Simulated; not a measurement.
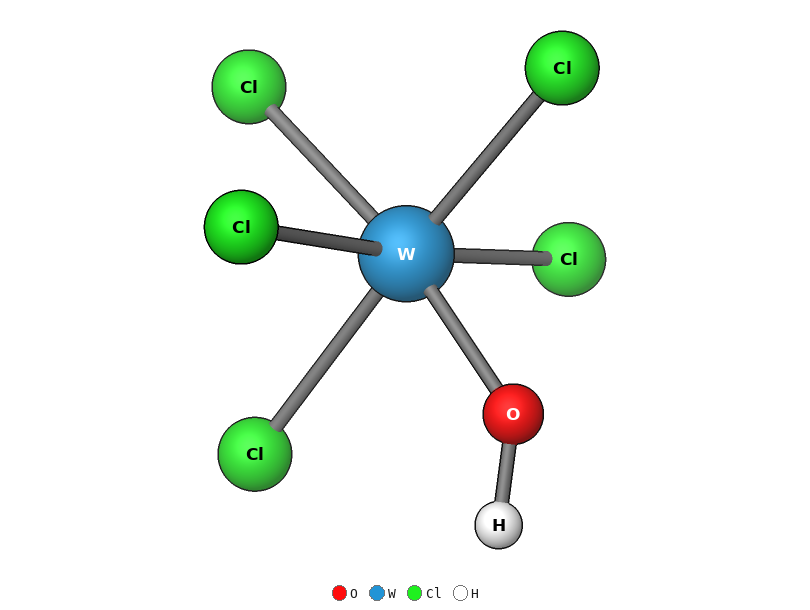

The picture shows the input geometry.

Input:

```yaml
crystal:
  periodic: [false, false, false]
  atoms:
    - {symbol: O, position_ang: [-0.678970, -1.269522, 0.694724]}
    - {symbol: W, position_ang: [-0.004305, 0.195520, -0.211854]}
    - {symbol: Cl, position_ang: [1.643066, 0.146015, 1.438262]}
    - {symbol: Cl, position_ang: [-1.667484, 0.143501, -1.767436]}
    - {symbol: Cl, position_ang: [1.099446, 2.005404, -1.071646]}
    - {symbol: Cl, position_ang: [-1.279236, 1.651300, 1.028584]}
    - {symbol: Cl, position_ang: [1.259076, -1.140541, -1.591138]}
    - {symbol: H, position_ang: [-0.371582, -1.731695, 1.480495]}
basis:
  gaussian: {orbitals: def2-SVP}
magnetization: {spin_polarized: true, initial_magnetization: 0}
hamiltonian: {xc: {name: r2SCAN}}
md: {timestep: 1 fs, n_steps: 50, ensemble: nvt_nose_hoover, temperature: 1000, initial_velocities: maxwell_boltzmann, seed: 651}
```

Command:

```sh
dft run in.yaml --threads 2 --pin off --events-out ev --progress --plain --max-ram 32768MiB --backend cpu
```

What the program printed (its end):

```
mean field -66483.87452161 eV, -2443.2373242803 hartree, gradient 2.0e-5 eV, S^2 0.000000; 2 other end points of the search recorded, 0 dependent functions left out
the calculation of the forces begins
reference -66483.87455312 eV, -2443.2373254385 hartree; 54, 54 occupied and 87, 87 virtual orbitals, 1483 factors
md step    50: t =    50.00 fs  T =   598.7 K  F+E_penalty+E_count = -66483.87452161 eV  E_kin = 0.464290 eV  conserved = -66483.44225807 eV  (59 SCF iters)
Total energy: -66483.87455312 eV, -2443.2373254385 hartree
Atom 0 at    -0.779662    -1.192477     0.592903 Å, force    -0.404708    -2.010048     1.522854 eV/Å
Atom 1 at     0.057511     0.201009    -0.155747 Å, force    -0.615954     2.249789    -2.295081 eV/Å
Atom 2 at     1.683793     0.069124     1.488509 Å, force    -0.069587     0.017391    -0.117392 eV/Å
Atom 3 at    -1.687492     0.045449    -1.782628 Å, force     0.230607     0.497447     0.051533 eV/Å
Atom 4 at     1.071864     2.098341    -1.101364 Å, force    -0.015384    -0.545371     0.220496 eV/Å
Atom 5 at    -1.408627     1.696454     0.909534 Å, force     0.508950    -0.267176     0.103314 eV/Å
Atom 6 at     1.130362    -1.160082    -1.713398 Å, force     0.470970     0.118430     0.419642 eV/Å
Atom 7 at    -0.728903    -1.972406     1.162647 Å, force    -0.104893    -0.060462     0.094634 eV/Å
Dipole moment:     0.011246    -0.609135     0.544614 e Å
```

The run converged.

Run time: the run behind this (8 atoms in its input) needed 13 min of wall time on 2 threads of AMD EPYC 7R13. The host was shared, and the program was a development build.
